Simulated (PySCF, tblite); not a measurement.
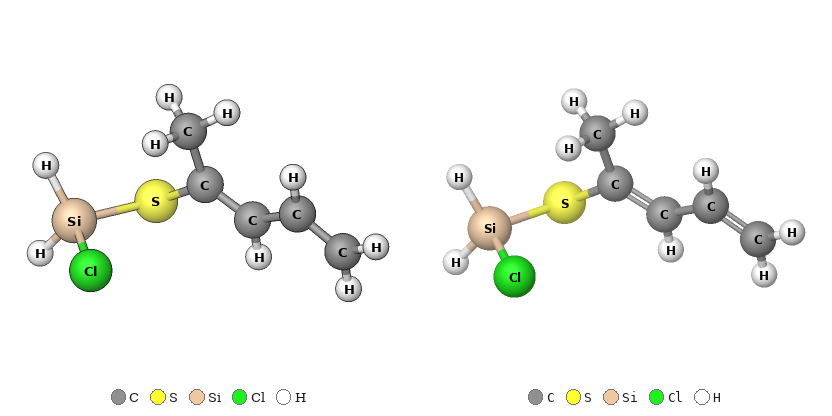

The same structure drawn twice, from different directions.

The computed structure is the end point of a GFN2-xTB optimisation. A GFN2-xTB frequency run at this geometry shows a minimum.

Give the formula.

C5H9ClSSi, 17 atoms: 5 carbon, 9 hydrogen, 1 chlorine, 1 sulfur and 1 silicon.

Which point group does it belong to?

C1.

Count the bonded pairs by element.

7 C–H, 4 C–C, 2 Si–H, 1 C–S, 1 S–Si, 1 Cl–Si.

The parts below concern this one geometry. Atoms keep their numbers from picture to picture.

## Geometry

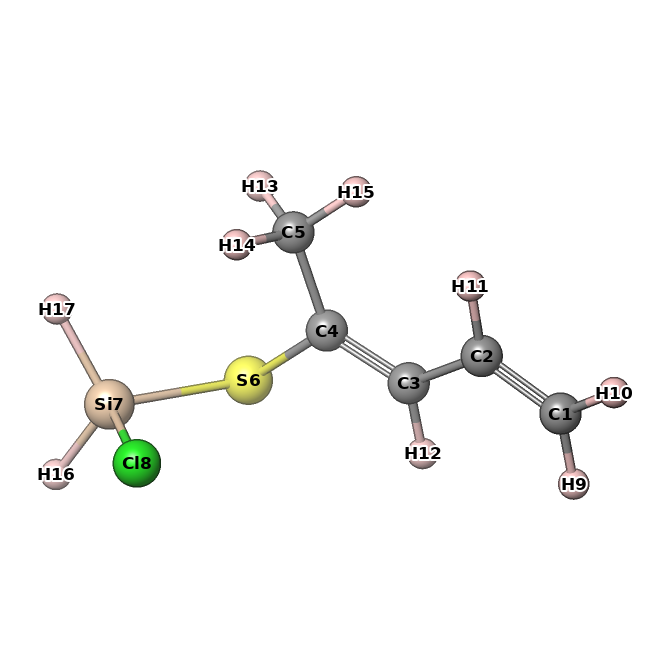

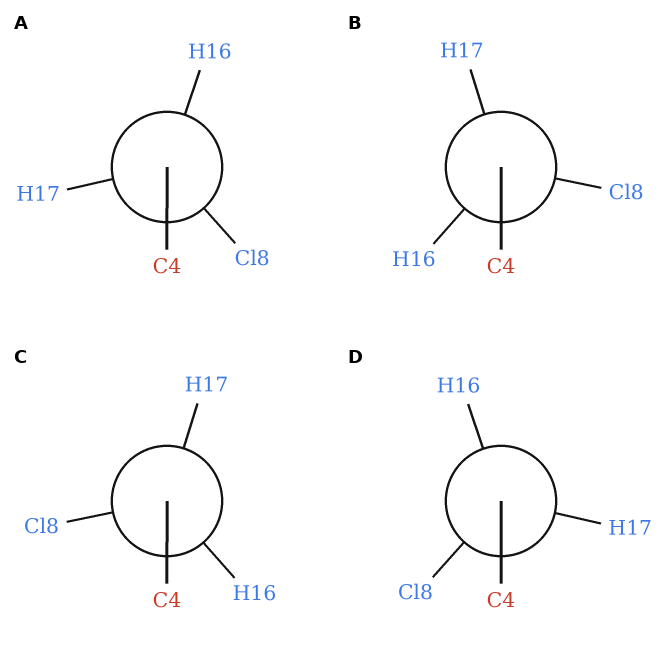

Distant atoms are faded towards the background colour. Bonds that would overlap in a projection are set slightly apart. A GFN2-xTB frequency run at this geometry shows a minimum.

Which Newman projection shows the view along S6–Si7, with S6 in front?

A. The torsion angle C4–S6–Si7–Cl8 is −42°, synclinal (gauche).

## NMR shielding

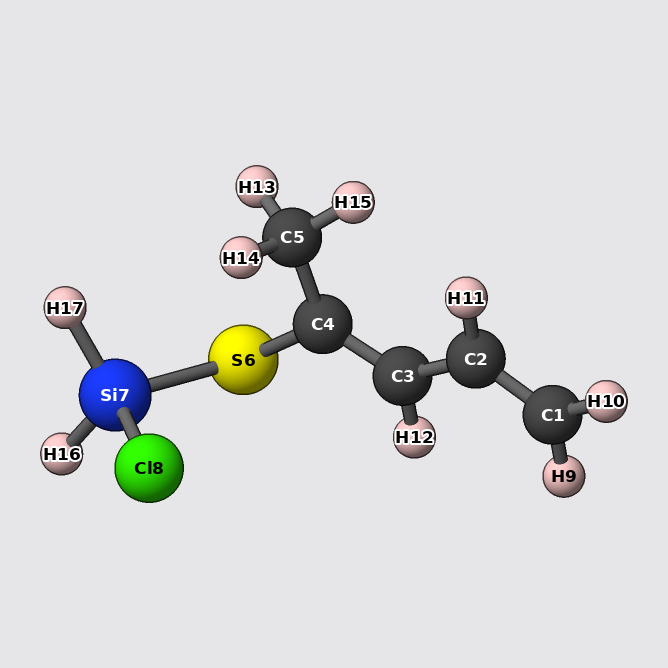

A GFN2-xTB frequency run at this geometry shows a minimum. Level of theory: GIAO PBE0/pcSseg-1 NMR shielding, non-relativistic, gas phase (PySCF 2.14.0). Principal shieldings σ11 ≤ σ22 ≤ σ33, span Ω = σ33 − σ11, skew κ = 3(σiso − σ22)/Ω.

Give the shielding tensors of the Si atoms.

```tsv
atom	σ11	σ22	σ33	σiso	Ω	κ
Si7	302.0	370.1	409.0	360.4	107.0	−0.27
```

Shieldings and span in ppm.

## Electronic properties

A GFN2-xTB frequency run at this geometry shows a minimum. Properties computed with CAM-B3LYP/def2-SVPD, gas phase (PySCF 2.14.0). Excitations: vertical, linear response.

Estimate the HOMO energy (Kohn–Sham orbital).

−7.72 eV.

What is the lowest vertical singlet excitation?

5.10 eV.

Estimate the mean static polarisability.

128.3 bohr³.

Give the LUMO energy (Kohn–Sham orbital) at this level.

−0.10 eV.

## Quadrupole coupling

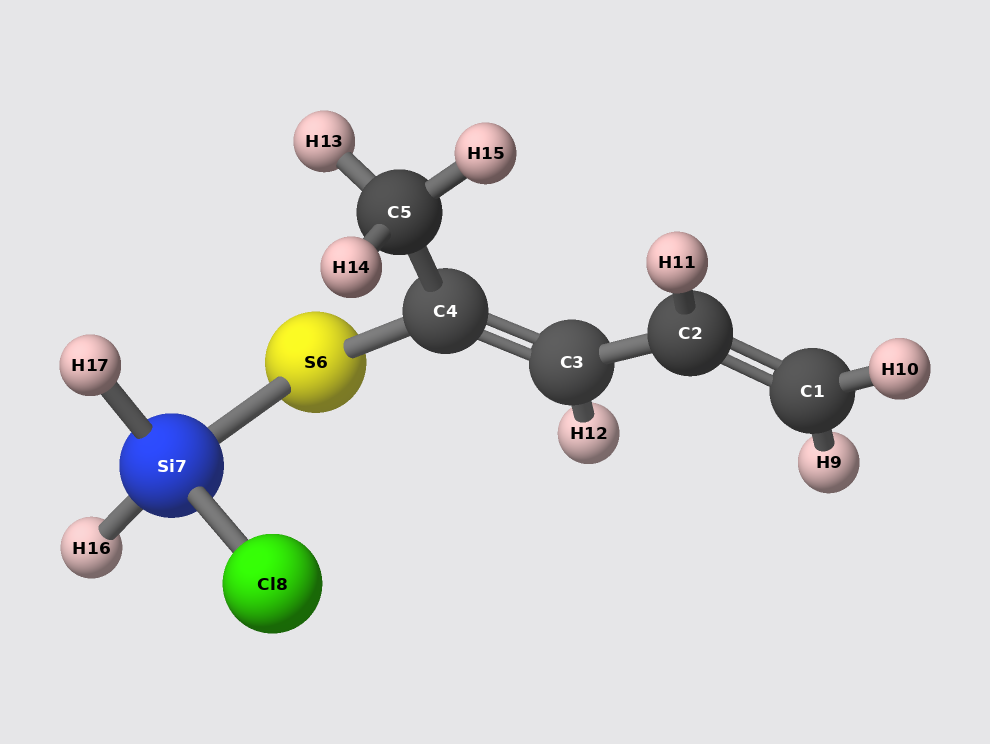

A GFN2-xTB frequency run at this geometry shows a minimum. Electric field gradients from the ground-state density, PBE0/pcSseg-1 (PySCF 2.14.0), non-relativistic apart from any core potentials.

Give the largest field-gradient component, the quadrupole coupling constant and the asymmetry for 33S at S6 (Q = −67.81 mb), 35Cl at Cl8 (Q = −81.7 mb), 2H at H9 (Q = 2.86 mb), 2H at H10 (Q = 2.86 mb), 2H at H11 (Q = 2.86 mb), 2H at H12 (Q = 2.86 mb).

```
atom  V_zz (a.u.)  e²qQ/h (MHz)     η
  S6       −2.264          36.1  0.74
 Cl8        2.146         −41.2  0.07
  H9        0.335         0.225  0.06
 H10        0.338         0.227  0.05
 H11        0.326         0.219  0.07
 H12        0.320         0.215  0.08
```

The geometry is semi-empirical. Around Si such bond lengths and angles can be off by a tenth of an ångström or more and by several degrees, and values that hang on the shape move with them.

Wall time of the runs with 17 atoms in the input: PBE0/pcSseg-1 NMR shielding in PySCF, 85 s; TDDFT CAM-B3LYP/def2-SVPD in PySCF, 2.2 min. They ran on one thread of Arm Neoverse N1. Each time covers all that its run computed. The hosts were shared, so the times are rough.
